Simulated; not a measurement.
# Where the states of glassy 32SiO₂-46B₂O₃-11MgO-11CaO (mol %) lie

Glassy 32SiO₂-46B₂O₃-11MgO-11CaO (mol %). The cell has 137 atoms. It was melted and quenched with a classical force field, then relaxed with the functional used here. A PBE calculation by the program (a plane-wave cutoff of 420 eV and the Γ point alone). The curves show what each element contributes.

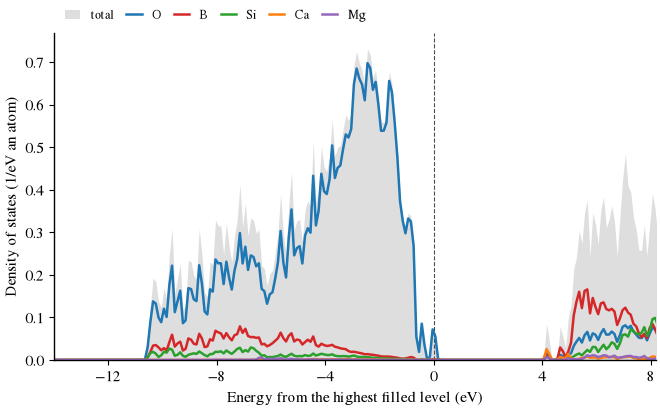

The gap between the highest filled and the lowest empty level is 4.2 eV. Only the Γ point was run; other k-points may narrow this a little. The uppermost 1.5 eV of filled states are almost all O p. Above the gap the curves fall short of the total, since atomic orbitals describe the empty states only in part. Gaps from PBE are as a rule too small. This cell is one sample of the disorder; single levels at the edges of the gap, and with them its width, differ from sample to sample.

Cost of the run (SCF and DOS, PBE, Ca4Mg4Si12B34O83, 137 atoms, k-mesh 1×1×1, cutoff 420 eV): 34 s of wall time on 4 threads of Arm Neoverse V2, shared host.
